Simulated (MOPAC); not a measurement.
# OF (Oxygen monofluoride) at PM3

Aim: the vertical ionisation energy of OF (Oxygen monofluoride) at PM3, from 2 runs. 

The results are computed with MOPAC 23.2.5.

13 further runs of the same task are left out: 13 set aside as unsound or not needed.

## 1. The molecule

The species is OF (2 atoms), meant as a doublet with charge 0. SMILES: `[O]F`. Geometry: optimised at PM3.

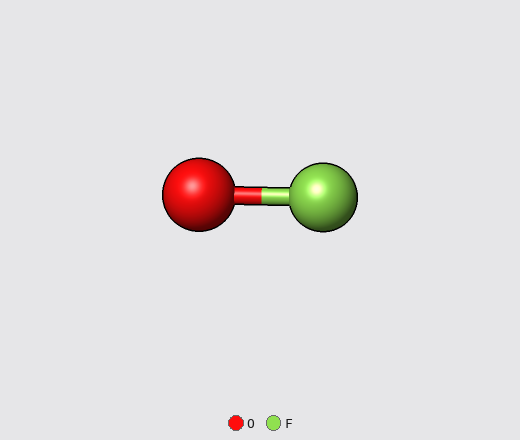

The structure, seen from a chosen angle (oxygen red, fluorine green).

## 2. The harmonic vibrations at PM3

Input file job.mop:

```
THERMO UHF DOUBLET FORCE PM3 AUX(PRECISION=6) THREADS=1
Oxygen monofluoride

O     -0.000834 1    -0.007930 1    -0.007890 1
F     -0.005098 1     0.012237 1     1.301606 1
```

Run with:

```sh
$ mopac job.mop
```

job.out (excerpt; [...] marks lines left out):

```text
MOPAC v23.2.5
PM3 CALCULATION RESULTS
[...]
           Empirical Formula: O F  =     2 atoms
      MOLECULAR POINT GROUP   :   C*v
[...]
 DIPOLE           X         Y         Z       TOTAL
 POINT-CHG.     0.028     0.000     0.000     0.028
 HYBRID        -0.068     0.000    -0.000     0.068
 SUM           -0.040     0.000    -0.000     0.040
          GRADIENT NORM =   0.01290
[...]
          ZERO POINT ENERGY       1.769 KCAL/MOL
[...]
 FREQUENCY          1237.58         O 1 -- F 2        +100.0% (100.0%)    100.0%
[...]
   TEMP. (K)   PARTITION FUNCTION   H.O.F.    ENTHALPY  HEAT CAPACITY ENTROPY
                                   KCAL/MOL   CAL/MOLE    CAL/K/MOL  CAL/K/MOL
 298.00  VIB.     0.1003D+01                     9.0141     0.1812     0.0353
         ROT.     0.1830D+03                   592.1869     1.9872    12.3398
         INT.     0.1835D+03                   601.2010     2.1684    12.3751
         TRA.     0.2002D+27                  1480.4672     4.9680    36.5862
         TOT.                       19.456    2081.6681     7.1364    48.9614
 200.00  VIB.     0.1000D+01                     0.4812     0.0214     0.0027
         ROT.     0.1228D+03                   397.4409     1.9872    11.5474
[...]
           FORCE CONSTANT IN CARTESIAN COORDINATES (Millidynes/A)
    ATOM   CHEMICAL       X               Y               Z
   NUMBER   SYMBOL  FORCE CONSTANT  FORCE CONSTANT  FORCE CONSTANT
      1       O        7.837536        0.006203        0.006203
      2       F        7.837536        0.006203        0.006203
[...]
 * JOB ENDED NORMALLY *
[...]
```

It took 0.04 s on 1 thread of AMD EPYC 9R45 (Zen 5), shared host.

## 3. The singlet cation: a single-point energy at PM3

Input file mol.mop:

```
charge=1 disp 1scf singlet pm3 aux(precision=9) threads=1
FO

O     -0.000834 1    -0.007930 1    -0.007890 1
F     -0.005098 1     0.012237 1     1.301606 1
```

Run with:

```sh
$ mopac mol.mop
```

mol.out (excerpt; [...] marks lines left out):

```text
MOPAC v23.2.5
PM3 CALCULATION RESULTS
[...]
           Empirical Formula: O F  =     2 atoms
      MOLECULAR POINT GROUP   :   C*v
[...]
     SCF FIELD WAS ACHIEVED
[...]
                              SUM =        341.41285 KCAL/MOL = FINAL HEAT OF FORMATION
          TOTAL ENERGY            =       -715.45618 EV
          ELECTRONIC ENERGY       =      -1073.65862 EV
          CORE-CORE REPULSION     =        358.20244 EV
          COSMO AREA              =         51.19 SQUARE ANGSTROMS
          COSMO VOLUME            =         33.01 CUBIC ANGSTROMS
          IONIZATION POTENTIAL    =         23.480333 EV
          HOMO LUMO ENERGIES (EV) =        -23.480-13.724
          NO. OF FILLED LEVELS    =          6
          MOLECULAR WEIGHT        =         34.9978         POINT GROUP:  C*v
[...]
                             CARTESIAN COORDINATES
   1    O       -0.000834000    -0.007930000    -0.007890000
   2    F       -0.005098000     0.012237000     1.301606000
           Empirical Formula: O F  =     2 atoms
      MOLECULAR POINT GROUP   :   C*v
[...]
              NET ATOMIC CHARGES AND DIPOLE CONTRIBUTIONS
  ATOM NO.   TYPE          CHARGE      No. of ELECS.   s-Pop       p-Pop
    1          O           0.655593        5.3444     1.96666     3.37775
    2          F           0.344407        6.6556     1.92296     4.73264
 DIPOLE           X         Y         Z       TOTAL
 POINT-CHG.     0.004    -0.019    -1.248     1.248
 HYBRID         0.000    -0.000    -0.022     0.022
 SUM            0.004    -0.020    -1.270     1.270
[...]
 * JOB ENDED NORMALLY *
[...]
```

Run time: 0.02 s. Hardware: 1 thread of AMD EPYC 9R45 (Zen 5), shared host.

## 4. What came out

At PM3:

| quantity | value |
| --- | --- |
| run 2, PM3: heat of formation | 19.5 kcal/mol |
| run 2, PM3: harmonic wavenumber | 1238 cm⁻¹ |
| run 2, PM3: zero-point energy | 7.4 kJ/mol |
| singlet cation: total energy | -26.29253 Eh |
| singlet cation: HOMO energy | -23.48 eV |
| singlet cation: LUMO energy | -13.72 eV |
| singlet cation: HOMO–LUMO gap | 9.76 eV |
| singlet cation: heat of formation | 341.4 kcal/mol |
| vertical ionisation energy (to the singlet cation) | 13.961 eV |

What this shows: Removing an electron at fixed nuclei costs 13.96 eV (322 kcal/mol). Only the singlet of the ionised species was computed; a triplet could lie lower. The one mode (run 2, PM3) is real, so the shape is a minimum at this level.
